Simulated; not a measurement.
# TaGe3: from a guess to a relaxed structure

Where does this trial cell of TaGe3 go when cell and atoms are let free?

Program: an electronic-structure code. Level of theory: DFT PBE, scalar-relativistic, plane waves, PAW. These are calculated values, not measurements.

1 further run of the same task is left out (it didn't finish).

### Step 1. The structure to begin with

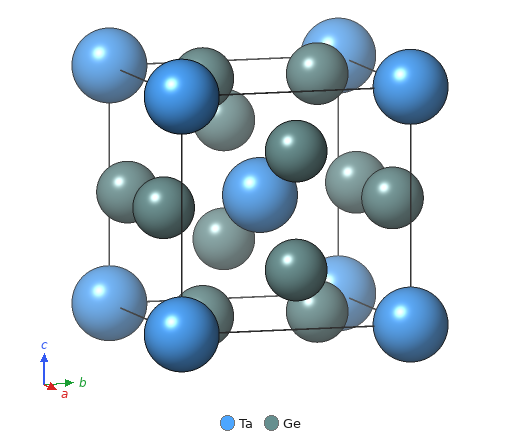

Start, viewed slightly off an axis; tantalum blue, germanium teal. Atoms on the faces are drawn again on the opposite ones.

As a file:

```cif
data_structure
_symmetry_space_group_name_H-M 'Pm-3n'
_symmetry_Int_Tables_number 223
_cell_length_a 5.4376
_cell_length_b 5.4376
_cell_length_c 5.4376
_cell_angle_alpha 90.000
_cell_angle_beta 90.000
_cell_angle_gamma 90.000
_cell_volume 160.78
loop_
_atom_site_label
_atom_site_type_symbol
_atom_site_symmetry_multiplicity
_atom_site_Wyckoff_symbol
_atom_site_fract_x
_atom_site_fract_y
_atom_site_fract_z
_atom_site_occupancy
Ta1 Ta 2 a 0.00000 0.00000 0.00000 1
Ge1 Ge 6 c 0.25000 0.00000 0.50000 1
```

Recipe of the guess: species swapped into a database cell of Nb3Rh (Pm-3n, No. 223), with Ge on the Nb sites and Ta on the Rh sites. Its size is a rough estimate.

### Step 2. A first look at the guess

input.yaml reads:

```yaml
crystal:
  lattice:
    - [5.43764037, 0.0, 0.0]
    - [0.0, 5.43764037, 0.0]
    - [0.0, 0.0, 5.43764037]
  atoms:
    - { symbol: Ta, position: [0.0, 0.0, 0.0] }
    - { symbol: Ta, position: [0.5, 0.5, 0.5] }
    - { symbol: Ge, position: [0.25, 0.0, 0.5] }
    - { symbol: Ge, position: [0.5, 0.75, 0.0] }
    - { symbol: Ge, position: [0.75, 0.0, 0.5] }
    - { symbol: Ge, position: [0.5, 0.25, 0.0] }
    - { symbol: Ge, position: [0.0, 0.5, 0.75] }
    - { symbol: Ge, position: [0.0, 0.5, 0.25] }
basis:
  ecutwfc: 420
kpoints:
  mp_grid: { grid: [4, 4, 4] }
hamiltonian:
  xc: pbe
scf:
  occupations: { method: gaussian, width: 0.1 }
  lower_state_search: "off"
output:
  forces: true
  stress: true
  eigenvalues: true
```

On the command line:

```sh
dft run input.yaml --threads 1 --pin off --max-ram 2560MiB --backend cpu --events-out ev --progress --plain --runs-dir out
```

The program printed, cut to the lines that bear on the results:

```text
[...]
SCF converged after 6 iterations
Free energy (F): -45631.683187 eV
[...]
E sigma→0 (E₀):  -45631.648468 eV
Entropy (-TS):   -0.069439 eV (-8.680 meV/atom)
Fermi energy:    11.820448 eV
[...]
--- Forces (eV/Å), atoms counted from 1 ---
  atom   1  Ta     0.00000000     0.00000000     0.00000000
  atom   2  Ta     0.00000000    -0.00000000     0.00000000
  atom   3  Ge     0.00000000    -0.00000000     0.00000000
  atom   4  Ge     0.00000000     0.00000000     0.00000000
  atom   5  Ge     0.00000000     0.00000000     0.00000000
  atom   6  Ge    -0.00000000    -0.00000000     0.00000000
  atom   7  Ge     0.00000000     0.00000000     0.00000000
  atom   8  Ge     0.00000000     0.00000000     0.00000000
[...]
--- Stress (GPa, compression-positive) ---
      -12.348931       0.000000       0.000000
        0.000000     -12.348931      -0.000000
        0.000000      -0.000000     -12.348931
  P = ⅓ Tr σ = -12.3489 GPa (-123.489 kbar)
--- Band table (eV; the first three rows and the last of 10) ---
[...]
```

Run time: 3.1 s. Hardware: 1 thread of Intel Xeon 6975P-C (Granite Rapids), shared host; peak memory 0.49 GiB.

The probe gives pressure -12.3 GPa, largest force 0.00 eV/Å, gap on this mesh none (metal). A cheap, loose relaxation comes first.

### Step 3. A loose first relaxation

Changes to input.yaml since step 2:

```diff
@@ -27 +27,6 @@
   eigenvalues: true
+relax:
+  adjacent_minimum: "off"
+  f_tol: 0.04
+  max_steps: 70
+  cell: { stress_tol: 0.4 }
```

On the command line:

```sh
dft run input.yaml --threads 1 --pin off --max-ram 2560MiB --backend cpu --events-out ev --progress --plain --runs-dir out
```

The program printed:

```text
Warning: RAYON_NUM_THREADS=1 ignored (pool sized by the plan → 1); use --threads N
Engine: dft, x86_64-unknown-linux-gnu
Pseudopotentials: kind: paw
Pseudopotential: Ta, paw, valence charge 13, recommended cutoff 420 eV (normal), Ta.paw
Pseudopotential: Ge, paw, valence charge 14, recommended cutoff 420 eV (normal), Ge.paw
Functional definition: PBE
  parameter kappa = 0.804
  parameter beta = 0.06672455060314922
  exchange = pbe_x(kappa = kappa, mu = beta*pi^2/3)
  correlation = pbe_c(beta = beta)
Crystal: 8 atoms, lattice volume = 160.780 Å³
Basis set: ecut = 420 eV, 3119 PW (Γ), exchange–correlation on 80×80×80 points (8 copies of the dense FFT grid, shifted against one another)
Bands: 66, of which v1, the nominal top of the filled ones, is band 55 counted from 1 (54 counted from 0)
Symmetry: 48 space group operations
Space group: Pm-3n (ITA 223), of the structure as read, at distance tolerance 5.4e-5 Å
k-points: 10 of 64
Non-local potential: Ta, projectors of the file, l = 0: 3, l = 1: 2, l = 2: 2, l = 3: 1
Non-local potential: Ge, projectors of the file, l = 0: 2, l = 1: 2, l = 2: 3, l = 3: 1
PAW form: soft (Blöchl's): semilocal exchange-correlation on the pseudo side does not see the compensation charge
PAW one-centre angular grid: Ta, 590 points (default); XC on 64 Gauss nodes
PAW one-centre angular grid: Ge, 590 points (default); XC on 64 Gauss nodes
Initial density: superposition of atomic densities (neutral atoms: chi_scale 0, normalization atom), corrected by the library's trained network
Initial wavefunctions: pseudopotential atomic-orbital guess
Functional: x = pbe(κ = 0.804, μ = 0.2195149727645171), c = pbe(β = 0.06672455060314922)
SCF iter   1: F=—  HF=-45631.681887 eV  |F-HF|=—  |Δ(HF+E_count)|=         —  Δρ=2.82e-3  dr2=1.34e-2  ethr=1.77e-3  ⟨swp⟩=5.9  Hψ=2620  notcnv=0
preconditioner: auto → Kerker (q_TF=auto, 2.561 Å⁻¹)  [metal: Δε(μ)=0.026 eV  Ē_g=19.311 eV  σ=0.100 eV  W_gap=0.15  n_scr=32 (ndim 8)  ℏωp=28.4 eV  f_vac=0.000  D(μ)=13.91/eV (n_scr^D=170)]
SCF iter   2: F=—  HF=-45631.682659 eV  |F-HF|=—  |Δ(HF+E_count)|=   7.72e-4  Δρ=1.73e-3  dr2=4.52e-3  ethr=1.22e-5  ⟨swp⟩=1.1  Hψ=761  notcnv=0
SCF iter   3: F=—  HF=-45631.683224 eV  |F-HF|=—  |Δ(HF+E_count)|=   5.65e-4  Δρ=3.02e-4  dr2=1.72e-4  ethr=4.11e-6  ⟨swp⟩=2.0  Hψ=718  notcnv=0
SCF iter   4: F=—  HF=-45631.683196 eV  |F-HF|=—  |Δ(HF+E_count)|=   2.83e-5  Δρ=1.11e-4  dr2=1.75e-5  ethr=1.56e-7  ⟨swp⟩=2.0  Hψ=1100  notcnv=0
SCF iter   5: F=—  HF=-45631.683185 eV  |F-HF|=—  |Δ(HF+E_count)|=   1.13e-5  Δρ=5.97e-5  dr2=4.28e-6  ethr=1.59e-8  ⟨swp⟩=2.0  Hψ=1098  notcnv=0
SCF iter   6: F=-45631.683187 eV  HF=-45631.683187 eV  |F-HF|=3.80e-8  |Δ(HF+E_count)|=   2.18e-6  Δρ=8.29e-6  dr2=7.29e-8  ethr=9.09e-11  ⟨swp⟩=7.0  Hψ=2857  notcnv=0
SCF 1 converged in 6 iterations: F = -45631.683187 eV  dr2 = 7.29e-8
relax step   1: F+E_penalty+E_count = -45631.68318701 eV  Δ(F+E_penalty+E_count) = +0.000e0 eV  max|allowed force component| = 4.373e-17 eV/Å  Δτ_max = 0.0000 Å  P = -12.349 GPa  Ω = 160.780 Å³  (6 SCF iters, dr2 threshold 1.00e-7 eV, accepted)
Crystal: 8 atoms, lattice volume = 138.393 Å³
Basis set: ecut = 420 eV, 2721 PW (Γ), exchange–correlation on 80×80×80 points (8 copies of the dense FFT grid, shifted against one another)
Initial density: handed on by an earlier stage of this run
Initial wavefunctions: those handed on with the density
iter 1 solved again at ethr=4.20e-4 eV; its pass at ethr=3.10e-3 eV (dr2=4.61e-1 eV) is discarded
SCF iter   1: F=—  HF=-45632.757526 eV  |F-HF|=—  |Δ(HF+E_count)|=         —  Δρ=1.13e-2  dr2=4.48e-1  ethr=4.20e-4  ⟨swp⟩=1.2  Hψ=2873  notcnv=0
preconditioner: auto → Kerker (q_TF=auto, 2.626 Å⁻¹)  [metal: Δε(μ)=0.018 eV  Ē_g=19.669 eV  σ=0.100 eV  W_gap=0.10  n_scr=32 (ndim 8)  ℏωp=30.6 eV  f_vac=0.000  D(μ)=11.95/eV (n_scr^D=146)]
SCF iter   2: F=—  HF=-45632.706301 eV  |F-HF|=—  |Δ(HF+E_count)|=   5.12e-2  Δρ=6.36e-3  dr2=1.41e-1  ethr=4.07e-4  ⟨swp⟩=1.7  Hψ=680  notcnv=0
SCF iter   3: F=—  HF=-45632.682209 eV  |F-HF|=—  |Δ(HF+E_count)|=   2.41e-2  Δρ=1.37e-3  dr2=4.05e-3  ethr=1.28e-4  ⟨swp⟩=2.0  Hψ=753  notcnv=0
SCF iter   4: F=—  HF=-45632.680432 eV  |F-HF|=—  |Δ(HF+E_count)|=   1.78e-3  Δρ=4.00e-4  dr2=2.70e-4  ethr=3.68e-6  ⟨swp⟩=2.0  Hψ=1129  notcnv=0
SCF iter   5: F=—  HF=-45632.680219 eV  |F-HF|=—  |Δ(HF+E_count)|=   2.13e-4  Δρ=1.11e-4  dr2=2.36e-5  ethr=2.45e-7  ⟨swp⟩=2.9  Hψ=1198  notcnv=0
SCF iter   6: F=—  HF=-45632.680215 eV  |F-HF|=—  |Δ(HF+E_count)|=   3.48e-6  Δρ=2.39e-5  dr2=8.60e-7  ethr=2.14e-8  ⟨swp⟩=2.0  Hψ=752  notcnv=0
SCF iter   7: F=-45632.680215 eV  HF=-45632.680215 eV  |F-HF|=6.06e-9  |Δ(HF+E_count)|=   6.25e-8  Δρ=3.83e-6  dr2=1.84e-8  ethr=7.27e-10  ⟨swp⟩=5.6  Hψ=2344  notcnv=0
SCF 2 converged in 7 iterations: F = -45632.680215 eV  dr2 = 1.84e-8
relax step   2: F+E_penalty+E_count = -45632.68021509 eV  Δ(F+E_penalty+E_count) = -9.970e-1 eV  max|allowed force component| = 8.587e-17 eV/Å  Δτ_max = 0.0000 Å  P = +0.056 GPa  Ω = 138.393 Å³  energy of the carried Pulay correction = +5.247e-3 eV  (7 SCF iters, dr2 threshold 8.00e-7 eV, accepted)
Basis set: ecut = 420 eV, 2721 PW (Γ), exchange–correlation on 72×72×72 points (8 copies of the dense FFT grid, shifted against one another)
Initial wavefunctions: pseudopotential atomic-orbital guess (no wavefunctions were taken with the density)
iter 1 solved again at ethr=1.01e-8 eV; its pass at ethr=3.10e-3 eV (dr2=1.11e-5 eV) is discarded
SCF iter   1: F=—  HF=-45632.675261 eV  |F-HF|=—  |Δ(HF+E_count)|=         —  Δρ=1.07e-4  dr2=2.78e-6  ethr=1.01e-8  ⟨swp⟩=3.0  Hψ=4501  notcnv=0
preconditioner: auto → Kerker (q_TF=auto, 2.626 Å⁻¹)  [metal: Δε(μ)=0.038 eV  Ē_g=19.871 eV  σ=0.100 eV  W_gap=0.20  n_scr=32 (ndim 8)  ℏωp=30.6 eV  f_vac=0.000  D(μ)=10.56/eV (n_scr^D=122)]
SCF iter   2: F=—  HF=-45632.675604 eV  |F-HF|=—  |Δ(HF+E_count)|=   3.42e-4  Δρ=9.30e-5  dr2=4.98e-6  ethr=2.53e-9  ⟨swp⟩=2.0  Hψ=1134  notcnv=0
SCF iter   3: F=—  HF=-45632.675605 eV  |F-HF|=—  |Δ(HF+E_count)|=   1.75e-6  Δρ=3.81e-5  dr2=8.95e-7  ethr=2.53e-9  ⟨swp⟩=3.0  Hψ=1223  notcnv=0
SCF iter   4: F=—  HF=-45632.675605 eV  |F-HF|=—  |Δ(HF+E_count)|=   3.12e-7  Δρ=5.27e-6  dr2=2.69e-8  ethr=8.13e-10  ⟨swp⟩=3.0  Hψ=1235  notcnv=0
iter 5 did not close the SCF: its close was put off for the readings that it lacked (scf_convergence_deferred on its scf_iter line)
SCF iter   5: F=-45632.675605 eV  HF=-45632.675605 eV  |F-HF|=2.62e-10  |Δ(HF+E_count)|=   2.15e-8  Δρ=7.45e-7  dr2=6.18e-10  ethr=2.45e-11  ⟨swp⟩=2.0  Hψ=1131  notcnv=0
SCF iter   6: F=-45632.675605 eV  HF=-45632.675605 eV  |F-HF|=1.46e-11  |Δ(HF+E_count)|=  1.46e-10  Δρ=1.30e-7  dr2=2.73e-11  ethr=1.00e-12  ⟨swp⟩=2.8  Hψ=1859  notcnv=0
SCF 3 converged in 6 iterations: F = -45632.675605 eV  dr2 = 2.73e-11
relax step   3: F+E_penalty+E_count = -45632.67560507 eV  Δ(F+E_penalty+E_count) = +4.610e-3 eV  max|allowed force component| = 1.421e-16 eV/Å  Δτ_max = 0.0000 Å  P = +0.049 GPa  Ω = 138.393 Å³  stress off target by 4.85e-2 GPa  SCF on the basis re-selected at this cell (its energy is not comparable with the rows above)  (6 SCF iters)
basis re-selected at this cell: Δ(F+E_penalty+E_count) = +4.610e-3 eV, ΔP = -0.007 GPa vs the last step (what re-selecting the basis moved, of the pressure what is left beyond the Pulay correction that the steps carried, after the strain that the cell walked since its last selection, with what the two solves' SCF thresholds leave and, on support functions, any second-order correction that the steps lacked; it is no measure of the basis error at this ecutwfc). The dense FFT grid was sized anew with the basis: this SCF ran on 36×36×36 points, the steps before it on 40×40×40, so part of this shift can come from that change (see relax.cell in the input reference). This SCF's stress stands 4.85e-2 GPa from its target on what of the cell is left free (relax.cell.stress_tol is 4.00e-1 GPa) and its largest allowed force component is 1.42e-16 eV/Å (relax.f_tol is 4.00e-2 eV/Å): within both
SCF converged after 6 iterations
Free energy (F): -45632.675605 eV
Harris-Foulkes:  -45632.675605 eV  (|F-HF|=1.46e-11)
Internal energy: -45632.622801 eV  (E = F + TS)
E sigma→0 (E₀):  -45632.649203 eV
Entropy (-TS):   -0.052804 eV (-6.600 meV/atom)
Fermi energy:    14.279433 eV
--- Per-component energies (eV) ---
  E_band       = -746.915801
  E_kinetic    = 1400.296816
  E_local      = -13464.825413  (includes V_loc(G=0)·N_el)
  E_nonlocal   = 2532.576619
  E_hartree    = 5835.973345
  E_xc         = -892.522239
  E_vxc        = -798.749795  (∫ρ·V_xc dr)
  E_paw        = -28904.199507  (= ΣΔE_a)
  E_vpaw       = -2088.163202  (= ΣTr[D̂ρ^β])
  E_aug_tail   = 0.002318  (compensation charges beyond the density's cutoff)
  E_ewald      = -12139.924740
  E_smearing   = -0.052804  (= −TS)
  E_closure    = -0.000000  (closes the sum)
  Σ components = -45632.675605   (vs F -45632.675605, Δ=0.00e0)
--- Forces (eV/Å), atoms counted from 1 ---
  atom   1  Ta    -0.00000000    -0.00000000    -0.00000000
  atom   2  Ta     0.00000000     0.00000000    -0.00000000
  atom   3  Ge    -0.00000000     0.00000000     0.00000000
  atom   4  Ge     0.00000000     0.00000000    -0.00000000
  atom   5  Ge    -0.00000000    -0.00000000    -0.00000000
  atom   6  Ge    -0.00000000     0.00000000     0.00000000
  atom   7  Ge    -0.00000000    -0.00000000    -0.00000000
  atom   8  Ge     0.00000000     0.00000000     0.00000000
  max |Σ_I F_I| component: 7.29e-17 eV/Å
--- Stress (GPa, compression-positive) ---
        0.048541       0.000000       0.000000
        0.000000       0.048541      -0.000000
        0.000000       0.000000       0.048541
  P = ⅓ Tr σ = 0.0485 GPa (0.485 kbar)
--- Band table (eV; the first three rows and the last of 10) ---
  k-point 0: bands = ["-53.8130", "-53.8127", "-20.3265", "-20.3265", "-20.3265", "-20.3188", "-20.3188", "-20.3188", "-10.3993", "-10.3917", "-10.3917", "-10.2951", "-10.2951", "-10.2951", "-10.2502", "-10.2502", "-10.2502", "-10.2176", "-10.2010", "-10.2010", "-10.1968", "-10.1931", "-10.1931", "-10.1931", "-10.1761", "-10.1761", "-10.1761", "-10.1506", "-10.1506", "-10.1506", "-10.1473", "-10.1473", "-10.1473", "-10.1469", "-10.1469", "-10.0832", "-10.0832", "-10.0832", "1.1738", "4.8000", "4.8000", "7.6950", "7.6950", "7.6950", "9.7980", "9.8328", "9.8328", "11.3630", "11.3630", "11.3630", "11.6000", "11.6000", "11.6000", "13.8734", "13.8734", "13.8734", "15.2711", "15.2711", "15.2711", "16.9005", "16.9005", "17.3540", "17.3540", "18.5958", "19.1071", "20.6636"]
  k-point 1: bands = ["-53.8129", "-53.8128", "-20.3263", "-20.3253", "-20.3253", "-20.3208", "-20.3198", "-20.3198", "-10.3962", "-10.3924", "-10.3487", "-10.2937", "-10.2867", "-10.2867", "-10.2612", "-10.2426", "-10.2426", "-10.2119", "-10.1992", "-10.1979", "-10.1974", "-10.1974", "-10.1931", "-10.1913", "-10.1781", "-10.1733", "-10.1733", "-10.1649", "-10.1649", "-10.1586", "-10.1577", "-10.1499", "-10.1499", "-10.1416", "-10.1397", "-10.1285", "-10.0818", "-10.0818", "1.5410", "4.0048", "5.1265", "7.2563", "7.8005", "7.8005", "8.7814", "10.0121", "10.0121", "10.0284", "11.2668", "11.6391", "13.0412", "13.3317", "13.3317", "13.3680", "13.4919", "14.1374", "14.1374", "15.2714", "15.2714", "16.7574", "17.0630", "17.1010", "17.5821", "18.2768", "18.7750", "18.7750"]
  k-point 2: bands = ["-53.8128", "-53.8128", "-20.3244", "-20.3244", "-20.3226", "-20.3226", "-20.3222", "-20.3222", "-10.3941", "-10.3941", "-10.2830", "-10.2830", "-10.2794", "-10.2794", "-10.2380", "-10.2380", "-10.2231", "-10.2231", "-10.2036", "-10.2036", "-10.1994", "-10.1994", "-10.1963", "-10.1963", "-10.1894", "-10.1894", "-10.1828", "-10.1828", "-10.1705", "-10.1705", "-10.1637", "-10.1637", "-10.1511", "-10.1511", "-10.1383", "-10.1383", "-10.0806", "-10.0806", "2.5810", "2.5810", "6.0734", "6.0734", "7.9533", "7.9533", "9.3873", "9.3873", "9.4715", "9.4715", "12.0633", "12.0633", "12.3998", "12.3998", "14.1465", "14.1465", "14.5878", "14.5878", "15.8287", "15.8287", "15.9216", "15.9216", "16.9235", "16.9235", "17.2283", "17.2283", "18.2455", "18.2455"]
  k-point 9: bands = ["-53.8128", "-53.8128", "-20.3238", "-20.3238", "-20.3238", "-20.3238", "-20.3238", "-20.3238", "-10.2431", "-10.2431", "-10.2431", "-10.2431", "-10.2431", "-10.2431", "-10.2262", "-10.2262", "-10.2262", "-10.2262", "-10.2262", "-10.2262", "-10.2223", "-10.2223", "-10.2223", "-10.2223", "-10.2028", "-10.2028", "-10.1822", "-10.1822", "-10.1822", "-10.1822", "-10.1822", "-10.1822", "-10.1662", "-10.1662", "-10.1662", "-10.1662", "-10.1662", "-10.1662", "4.8583", "4.8583", "4.8583", "4.8583", "4.8583", "4.8583", "8.3015", "8.3015", "12.8856", "12.8856", "12.8856", "12.8856", "14.0613", "14.0613", "14.0613", "14.0613", "14.0613", "14.0613", "15.5048", "15.5048", "15.5048", "15.5048", "15.5048", "15.5048", "18.5460", "18.5460", "18.5460", "18.5460"]
--- Relaxed structure (2 steps of the walk, 2 accepted, 1 SCFs on fresh bases) ---
  F+E_penalty+E_count = -45632.67560507 eV   max|allowed force component| = 1.421e-16 eV/Å   (the final SCF, on the basis selected at the relaxed cell)
  cell:  # Å, volume = 138.3934 Å³
    - [5.1725554019625, 4.1106567250515065e-33, 5.135813185032629e-34]
    - [4.1106567250515065e-33, 5.1725554019625, 0.0]
    - [5.135813185032629e-34, 0.0, 5.172555401962499]
  atoms:
    - { symbol: Ta, position: [-2.2505496910897329e-35, 6.46571857972911e-35, 8.485679163125224e-36] }
    - { symbol: Ta, position: [0.5, 0.5, 0.5] }
    - { symbol: Ge, position: [0.25, -4.750135618488577e-35, 0.5] }
    - { symbol: Ge, position: [0.5, 0.75, 1.4388760320081912e-35] }
    - { symbol: Ge, position: [0.75, -2.7670692923242813e-37, 0.5] }
    - { symbol: Ge, position: [0.5, 0.25, 1.1437219741603566e-35] }
    - { symbol: Ge, position: [7.784688275736614e-35, 0.5, 0.75] }
    - { symbol: Ge, position: [4.7593591827963147e-35, 0.5, 0.25] }
```

Wall time 12 s (1 thread of Intel Xeon 6975P-C (Granite Rapids), shared host); peak memory 0.52 GiB.

Step by step:

| step | energy from step 1 (eV/cell) | largest force component (eV/Å) | pressure (GPa) | volume (Å³) |
| --- | --- | --- | --- | --- |
| 1 | 0.0000 | 0.0000 | -12.35 | 160.78 |
| 2 | -0.9970 | 0.0000 | 0.06 | 138.39 |
| 3 | -0.9924 | 0.0000 | 0.05 | 138.39 |

Step 1 is the start. Step 3 repeats the geometry before it on a plane-wave basis chosen anew for that cell, so its energy need not be comparable with the rows above.

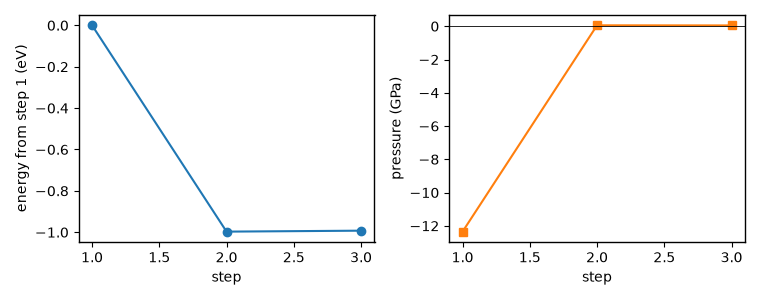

Energy and pressure along the relaxation.

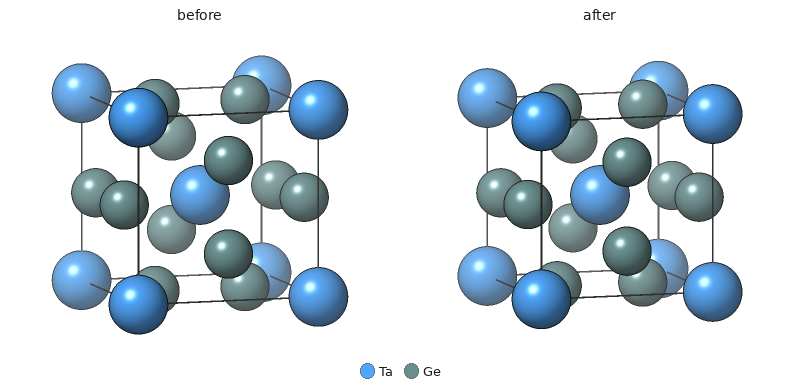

Before and after, at one scale.

|  | before | after | change |
| --- | --- | --- | --- |
| a (Å) | 5.438 | 5.173 | -4.9 % |
| b (Å) | 5.438 | 5.173 | -4.9 % |
| c (Å) | 5.438 | 5.173 | -4.9 % |
| volume (Å³/atom) | 20.10 | 17.30 | -13.9 % |
| shortest distance (Å) | 2.719 | 2.586 | -4.9 % |
| space group (0.01 Å) | Pm-3n | Pm-3n | same |

The run keeps the 48 symmetry operations of the start, so it could not have lowered the symmetry.

(Part 1 of 2 ends here.)
